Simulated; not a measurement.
**WS: magnetic states**

This session on WS sets out to find which magnetic order is lowest.

Computed with an electronic-structure code (DFT PBEsol, scalar-relativistic, plane waves, PAW for the base; runs at other levels say so in their headings and inputs, unless a step's input says otherwise).

3 further runs of the same task are left out: 1 for a known fault of the program, 2 set aside as unsound or not needed. Runs told in other sessions of the task aren't counted.

### Step 1. The system as given

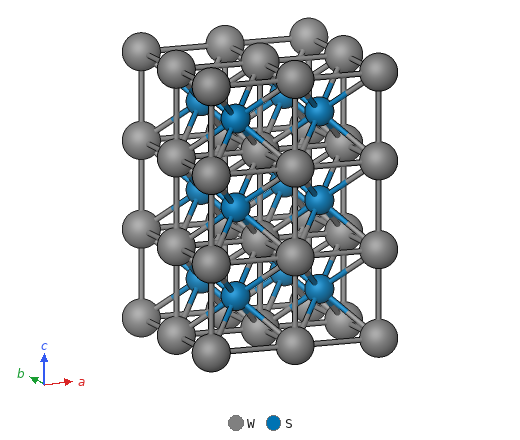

The starting structure, seen slightly off an axis (tungsten grey, sulfur blue). 2×2×3 cells are drawn. Atoms on the faces are drawn again on the opposite ones.

As a file:

```
W S
1.0
     2.97590    0.00000    0.00000
     0.00000    2.97590    0.00000
     0.00000    0.00000    2.97590
W S
1 1
Direct
  0.00000 0.00000 0.00000
  0.50000 0.50000 0.50000
```

It is the result of an earlier relaxation at this level (volume 13.18 Å³/atom; gap on the mesh: none (metal)).

The structure is invented: a known structure type filled with these elements, not a reported compound.

### Step 2. Magnetic start: large parallel starting moments

File input.yaml:

```yaml
crystal:
  lattice:
    - [2.9759017646, 0.0, 0.0]
    - [0.0, 2.9759017646, 0.0]
    - [0.0, 0.0, 2.9759017646]
  atoms:
    - { symbol: W, position: [0.0, 0.0, 0.0], spin: 2.5 }
    - { symbol: S, position: [0.5, 0.5, 0.5] }
basis:
  ecutwfc: 420
kpoints:
  mp_grid: { grid: [14, 14, 14] }
hamiltonian:
  xc: pbesol
scf:
  occupations: { method: gaussian, width: 0.1 }
  lower_state_search: "off"
output:
  forces: true
  stress: true
  eigenvalues: true
  populations: true
  write_density: true
  write_potential: true
  elf: true
  volumetric_format: npy
magnetization:
  spin_polarized: true
```

Run with:

```sh
$ dft run input.yaml --threads 1 --pin off --max-ram 2560MiB --backend cpu --events-out ev --progress --plain --runs-dir out
```

Log (excerpt; [...] marks lines left out):

```text
Warning: RAYON_NUM_THREADS=1 ignored (pool sized by the plan → 1); use --threads N
[...]
Pseudopotentials: kind: paw
Pseudopotential: W, paw, valence charge 14, recommended cutoff 420 eV (normal), W.paw
Pseudopotential: S, paw, valence charge 6, recommended cutoff 420 eV (normal), S.paw
Functional definition: PBEsol
[...]
Crystal: 2 atoms, lattice volume = 26.355 Å³
Basis set: ecut = 420 eV, 485 PW (Γ), exchange–correlation on 40×40×40 points (8 copies of the dense FFT grid, shifted against one another)
Bands: 16, of which v1, the nominal top of the filled ones, is band 10 counted from 1 (9 counted from 0)
Symmetry: 48 space group operations
Space group: Pm-3m (ITA 221), of the structure as read, at distance tolerance 3.0e-5 Å
Magnetic group: BNS 221.92 (UNI 1594), of the structure as read, at distance tolerance 3.0e-5 Å
k-points: 120 of 2744
[...]
Starting moments: Σ|m| = 2.5 μB on 1 of 2 sites
[...]
SCF iter   1: F=—  HF=-11140.840797 eV  |F-HF|=—  |Δ(HF+E_count)|=         —  Δρ=9.05e-2 (↑9.05e-2 ↓7.94e-2)  dr2=1.87e-1  dr2_m=1.68e0  M=0.582 μB ∫|m|=0.643 μB  β_m=0.30  ethr=9.21e-4  ⟨swp⟩=1.0  Hψ=26577  notcnv=0
[...]
spin-set hold released at iteration 7 (site moments contracting): the magnetisation degrees of freedom join the quasi-Newton model from the next iteration; the mixer history was flushed
[...]
SCF iter  15: F=-11141.412162 eV  HF=-11141.412162 eV  |F-HF|=1.82e-12  |Δ(HF+E_count)|=  2.00e-11  Δρ=1.62e-7 (↑1.14e-7 ↓1.62e-7)  dr2=8.20e-12  dr2_m=2.69e-12  M=-0.000 μB ∫|m|=0.000 μB  ethr=2.44e-12  ⟨swp⟩=4.1  Hψ=16327  notcnv=0
WARN: the starting moments were not kept: the SCF closed with an absolute magnetisation of 9.8e-7 μB, where they sum to 2.5 μB in size (1 site). That is at most 0.1 of that sum. Measured as dr2_m measures the in/out step, that magnetisation stands 1.5e-13 eV from none, at or under the [...]
SCF converged after 15 iterations
Magnetization: -0.0000 μB (10.0000 up, 10.0000 down)
Absolute magnetization: 0.0000 μB (∫|ρ↑−ρ↓|, with the PAW one-centre terms)
Spin contamination: 0.0000 ħ² per cell (⟨S²⟩ above its minimum at these occupations)
Per-site moments (μB) at R_I (Å): [(-1.646254172862254e-8, 1.0630976925155973), (-2.835168931821715e-7, 1.0630976925155973)]
Free energy (F): -11141.412162 eV
[...]
E sigma→0 (E₀):  -11141.409002 eV
Entropy (-TS):   -0.006320 eV (-3.160 meV/atom)
Fermi energy:    20.649596 eV
[...]
--- Forces (eV/Å), atoms counted from 1 ---
  atom   1  W     -0.00000000    -0.00000000     0.00000000
  atom   2  S      0.00000000    -0.00000000    -0.00000000
[...]
--- Stress (GPa, compression-positive) ---
       -0.000387      -0.000000      -0.000000
        0.000000      -0.000387       0.000000
       -0.000000       0.000000      -0.000387
  P = ⅓ Tr σ = -0.0004 GPa (-0.004 kbar)
--- Band table (eV; the first three rows and the last of 240) ---
  k-point 0 ↑: bands = ["-53.5925", "-17.7170", "-17.7170", "-17.7170", "2.8130", "15.8785", "15.8785", "17.8382", "17.8382", "17.8382", "21.8844", "21.8844", "21.8844", "23.3965", "30.1739", "30.1739"]
[...]
--- Löwdin populations: 2 sites ---
  site symbol       q [e]    m [muB]
     0      W     13.8632     0.0000
     1      S      5.8666    -0.0000
  spilling = 0.013508 (of n_electrons = 20.000000)
```

Run time: 12 s. Hardware: 1 thread of Arm Neoverse V1, shared host; peak memory 0.35 GiB.

By site:

| atom | Löwdin electrons |
| --- | --- |
| W1 | 13.86 |
| S2 | 5.87 |

The Löwdin counts miss 0.27 of the 20 electrons, which the atomic orbitals do not span, so they are no charges.

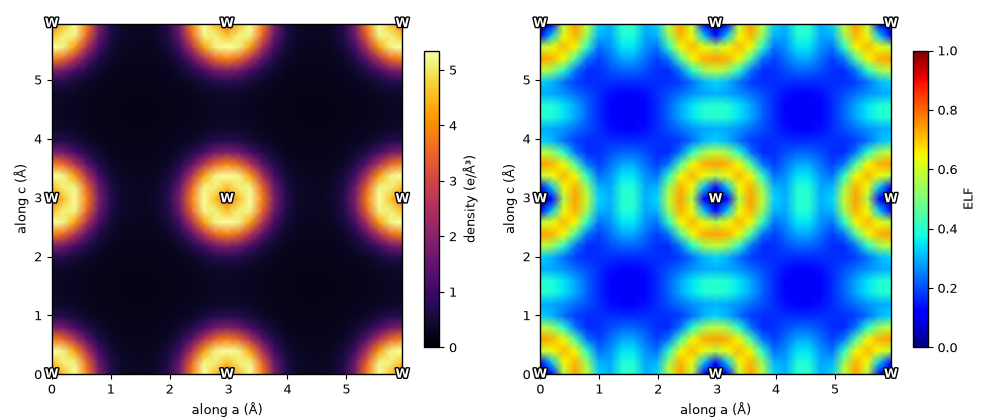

Density (left) and ELF (right) in a lattice plane of the grid's cell (edges 2.98 and 2.98 Å, at 0.000 of the third edge), which holds W. Only atoms in the plane are labelled. Both are smooth fields of the valence electrons: close to the nuclei they are not physical.

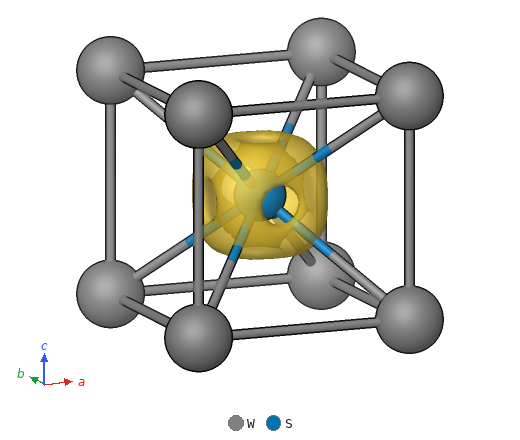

Surface of ELF = 0.77, drawn in one cell.

The highest ELF values outside the cores: 0.83 in the shell around S, 0.8 Å from S.

This run gives -5570.7045 eV/atom at zero smearing, pressure 0.00 GPa and no gap on the mesh. The moments have vanished. The log warns that the starting moments were lost.

### Step 3. Magnetic start: antiferromagnetic, doubled cell, propagation vector (0, 0, 1/2)

File input.yaml:

```yaml
crystal:
  lattice:
    - [2.9759017646, 0.0, 0.0]
    - [0.0, 2.9759017646, 0.0]
    - [0.0, 0.0, 5.9518035292]
  atoms:
    - { symbol: W, position: [0.0, 1.0, 1.0], spin: 1.0 }
    - { symbol: S, position: [0.5, 0.5, 0.25] }
    - { symbol: W, position: [0.0, 1.0, 0.5], spin: -1.0 }
    - { symbol: S, position: [0.5, 0.5, 0.75] }
basis:
  ecutwfc: 420
kpoints:
  mp_grid: { grid: [14, 14, 7] }
hamiltonian:
  xc: pbesol
scf:
  occupations: { method: gaussian, width: 0.1 }
  lower_state_search: "off"
output:
  forces: true
  stress: true
  eigenvalues: true
  populations: true
magnetization:
  spin_polarized: true
```

Run with:

```sh
$ dft run input.yaml --threads 1 --pin off --max-ram 2560MiB --backend cpu --events-out ev --progress --plain --runs-dir out
```

Log (excerpt; [...] marks lines left out):

```text
Warning: RAYON_NUM_THREADS=1 ignored (pool sized by the plan → 1); use --threads N
[...]
Pseudopotentials: kind: paw
Pseudopotential: W, paw, valence charge 14, recommended cutoff 420 eV (normal), W.paw
Pseudopotential: S, paw, valence charge 6, recommended cutoff 420 eV (normal), S.paw
Functional definition: PBEsol
[...]
Crystal: 4 atoms, lattice volume = 52.709 Å³
Basis set: ecut = 420 eV, 983 PW (Γ), exchange–correlation on 40×40×80 points (8 copies of the dense FFT grid, shifted against one another)
Bands: 26, of which v1, the nominal top of the filled ones, is band 20 counted from 1 (19 counted from 0)
Symmetry: 16 space group operations
Space group: P4/mmm (ITA 123), of the structure as read, at distance tolerance 3.7e-5 Å
Magnetic group: BNS 123.348 (UNI 1008), of the structure as read, at distance tolerance 3.7e-5 Å
k-points: 144 of 1372
[...]
Starting moments: Σ|m| = 2 μB on 2 of 4 sites
Starting magnetic order: antiferromagnet; a translation exchanges its spin sublattices: spin-degenerate at every k-point
[...]
WARN: the starting moments were not kept: the SCF closed with an absolute magnetisation of 2.4e-6 μB, where they sum to 2 μB in size (2 sites). That is at most 0.1 of that sum. Measured as dr2_m measures the in/out step, that magnetisation stands 6.3e-13 eV from none, at or under the [...]
Per-site moments (μB) at R_I (Å): [(-2.166777253038101e-7, 1.063097692515597), (1.788674879684223e-24, 1.0630976925155973), (2.166777253038102e-7, 1.0630976925155973), (2.3765537917909687e-23, 1.063097692515597)]
Free energy (F): -22282.824325 eV
[...]
E sigma→0 (E₀):  -22282.818005 eV
Entropy (-TS):   -0.012640 eV (-3.160 meV/atom)
Fermi energy:    20.649596 eV
[...]
--- Forces (eV/Å), atoms counted from 1 ---
  atom   1  W     -0.00000000     0.00000000     0.00000000
  atom   2  S      0.00000000    -0.00000000    -0.00000000
  atom   3  W      0.00000000     0.00000000     0.00000000
  atom   4  S      0.00000000    -0.00000000     0.00000000
[...]
--- Stress (GPa, compression-positive) ---
       -0.000389       0.000000       0.000000
        0.000000      -0.000389       0.000000
        0.000000       0.000000      -0.000389
  P = ⅓ Tr σ = -0.0004 GPa (-0.004 kbar)
--- Band table (eV; the first three rows and the last of 288) ---
[... band rows left out ...]
[...]
--- Löwdin populations: 4 sites ---
  site symbol       q [e]    m [muB]
     0      W     13.8632    -0.0000
     1      S      5.8666     0.0000
     2      W     13.8632     0.0000
     3      S      5.8666     0.0000
  spilling = 0.013508 (of n_electrons = 40.000000)
```

Run time: 20 s. Hardware: 1 thread of Arm Neoverse V1, shared host; peak memory 0.48 GiB.

This run gives -5570.7045 eV/atom at zero smearing, pressure 0.00 GPa and no gap on the mesh. The moments have vanished. The log warns that the starting moments were lost.

### Step 4. The magnetic starts in order of energy

All runs keep the base geometry. A propagation vector, in units of the reciprocal vectors, doubles the cell. Energies are extrapolated to zero smearing. Site moments are spin moments in atom-centred spheres that scale with the neighbour distance.

| start | ends | energy above the lowest (meV/atom) | site moments (μB) | gap on the mesh (eV) | pressure (GPa) | CPU time |
| --- | --- | --- | --- | --- | --- | --- |
| no spin | non-magnetic (imposed) | 0.00 | none | metal | 0.0 | 10 s |
| large parallel starting moments | non-magnetic | 0.00 | none over 0.05 | metal | 0.0 | 12 s |
| antiferromagnetic, doubled cell, propagation vector (0, 0, 1/2) | non-magnetic | 0.00 | none over 0.05 | metal | 0.0 | 20 s |

### Step 5. Magnetic start with U = 3 eV: large parallel starting moments

File input.yaml:

```yaml
crystal:
  lattice:
    - [2.9759017646, 0.0, 0.0]
    - [0.0, 2.9759017646, 0.0]
    - [0.0, 0.0, 2.9759017646]
  atoms:
    - { symbol: W, position: [0.0, 0.0, 0.0], spin: 2.5 }
    - { symbol: S, position: [0.5, 0.5, 0.5] }
basis:
  ecutwfc: 420
kpoints:
  mp_grid: { grid: [14, 14, 14] }
hamiltonian:
  xc: pbesol
  hubbard: { sites: [{ species: W, l: d, u_eff: 3.0 }] }
scf:
  occupations: { method: gaussian, width: 0.05 }
output:
  forces: true
  stress: true
  eigenvalues: true
  populations: true
  write_density: true
  write_potential: true
  elf: true
  volumetric_format: npy
magnetization:
  spin_polarized: true
```

Run with:

```sh
$ dft run input.yaml --threads 1 --pin off --max-ram 2560MiB --backend cpu --events-out ev --progress --plain --runs-dir out
```

Log (excerpt; [...] marks lines left out):

```text
Warning: RAYON_NUM_THREADS=1 ignored (pool sized by the plan → 1); use --threads N
W: projections on atomic orbitals take those of the free atom [Kr 4d10 4f14] 5s2 5p6 5d4 6s2, of charge +0.00 (hamiltonian.pseudopotentials.projection_atoms); the dataset's partial waves leave at most 6.5e-5 of an orbital's norm unspanned inside its sphere
S: projections on atomic orbitals take those of the free atom [Ne] 3s2 3p4, of charge +0.00 (hamiltonian.pseudopotentials.projection_atoms); the dataset's partial waves leave at most 1.6e-7 of an orbital's norm unspanned inside its sphere
[...]
Pseudopotentials: kind: paw
Pseudopotential: W, paw, valence charge 14, recommended cutoff 420 eV (normal), W.paw
Pseudopotential: S, paw, valence charge 6, recommended cutoff 420 eV (normal), S.paw
Functional definition: PBEsol
[...]
Crystal: 2 atoms, lattice volume = 26.355 Å³
Basis set: ecut = 420 eV, 485 PW (Γ), exchange–correlation on 40×40×40 points (8 copies of the dense FFT grid, shifted against one another)
[...]
WARN: the starting moments were not kept: the SCF closed with an absolute magnetisation of 1.0e-5 μB, where they sum to 2.5 μB in size (1 site). That is at most 0.1 of that sum. Measured as dr2_m measures the in/out step, that magnetisation stands 2.7e-11 eV from none, at or under the [...]
Spin contamination: 0.0000 ħ² per cell (⟨S²⟩ above its minimum at these occupations)
Per-site moments (μB) at R_I (Å): [(-7.055682805792824e-6, 1.0630976925155973), (4.0049531725239393e-7, 1.0630976925155973)]
Free energy (F): -11137.758535 eV
[...]
E sigma→0 (E₀):  -11137.757834 eV
Entropy (-TS):   -0.001401 eV (-0.701 meV/atom)
Fermi energy:    20.696642 eV
[...]
--- Forces (eV/Å), atoms counted from 1 ---
  atom   1  W     -0.00000000    -0.00000000    -0.00000000
  atom   2  S      0.00000000    -0.00000000     0.00000000
[...]
--- Stress (GPa, compression-positive) ---
        0.708998       0.000000       0.000000
        0.000000       0.708998       0.000000
        0.000000       0.000000       0.708998
  P = ⅓ Tr σ = 0.7090 GPa (7.090 kbar)
--- Band table (eV; the first three rows and the last of 240) ---
  k-point 0 ↑: bands = ["-53.6031", "-17.7267", "-17.7267", "-17.7267", "2.8199", "15.5045", "15.5045", "17.8457", "17.8457", "17.8457", "22.0215", "22.0215", "22.0215", "23.4090", "30.1654", "30.1654"]
[...]
Occupation matrices written to <dir>
--- Löwdin populations: 2 sites ---
  site symbol       q [e]    m [muB]
     0      W     13.8534    -0.0000
     1      S      5.8805     0.0000
  spilling = 0.013304 (of n_electrons = 20.000000)
```

Run time: 2.5 min. Hardware: 1 thread of Arm Neoverse V1, shared host; peak memory 1.5 GiB.

Site by site:

| atom | Löwdin electrons |
| --- | --- |
| W1 | 13.85 |
| S2 | 5.88 |

The Löwdin counts miss 0.27 of the 20 electrons, which the atomic orbitals do not span, so they are no charges.

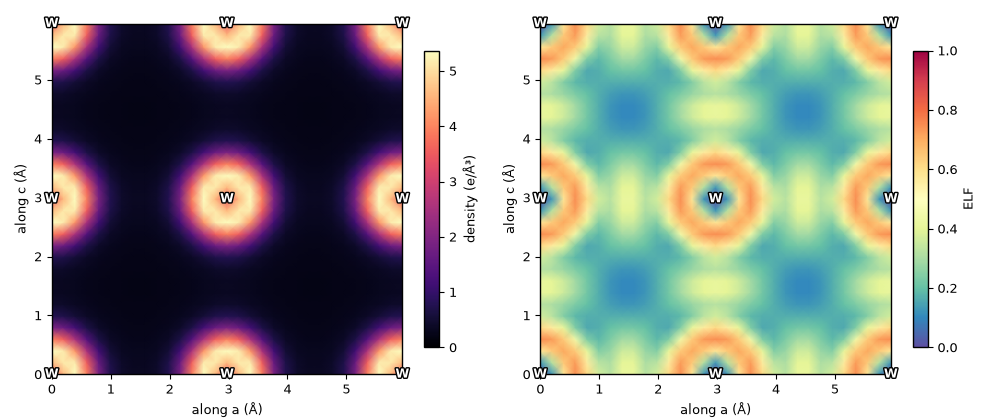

Density (left) and ELF (right) in a lattice plane of the grid's cell (edges 2.98 and 2.98 Å, at 0.000 of the third edge), which holds W. Only atoms in the plane are labelled. Both are smooth fields of the valence electrons: close to the nuclei they are not physical.

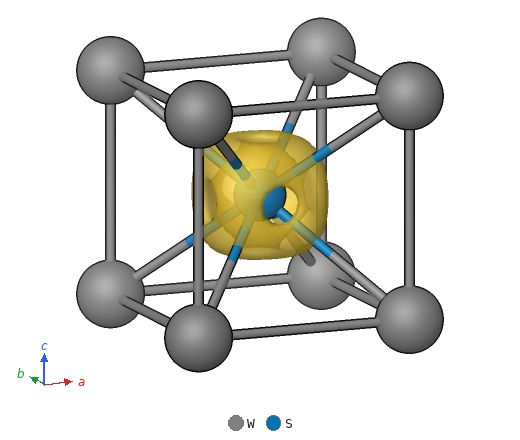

Surface of ELF = 0.77, drawn in one cell.

The highest ELF values outside the cores: 0.83 in the shell around S, 0.8 Å from S.

Result: -5568.8789 eV/atom at zero smearing, pressure 0.71 GPa and no gap on the mesh. The moments have vanished. The log warns that the count of filled bands differs between k-points; that the starting moments were lost.

[end of part 1 of 2]
